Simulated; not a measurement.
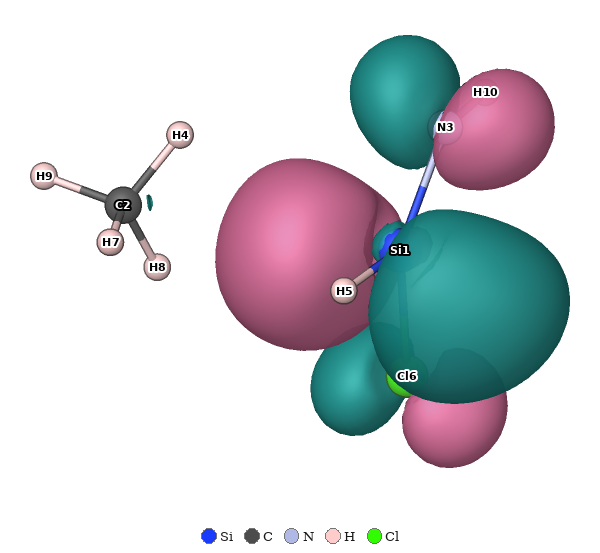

Figure 1: ClH$_{2}$NSi···CH$_{4}$. The LUMO at ±0.1 Å⁻³ᐟ² (teal and pink are the two phases), seen across its widest extent.

The product side of a reaction path; geometry: PBE0-D4/def2-TZVP.

The calculation used RKS PBE0-D4/def2-TZVPP.

```xyz
10

Si   -1.5567   -0.5050   -0.4535
C     1.6931    0.5779    0.0881
N    -2.2584    0.0696    0.8367
H     0.9070    0.8413    0.7968
H    -1.3341    0.3587   -1.6184
Cl   -0.8725   -2.3734   -0.8902
H     1.5240    1.0937   -0.8573
H     1.7029   -0.5001   -0.0772
H     2.6570    0.8829    0.4950
H    -2.4622   -0.4458    1.6799
```

> Describe this orbital and give its energy.

Its weight (Hirshfeld) is mainly on Si1 (about 55 %), N3 (about 20 %), Cl6 (about 15 %) and H5 (about 5 %). Its energy is −1.32 eV.

The PBE0-D4/def2-TZVPP run behind this (10 atoms in its input) took 2.7 s of wall time on 4 threads of Arm Neoverse V1. The host was shared, and the program was a development build.
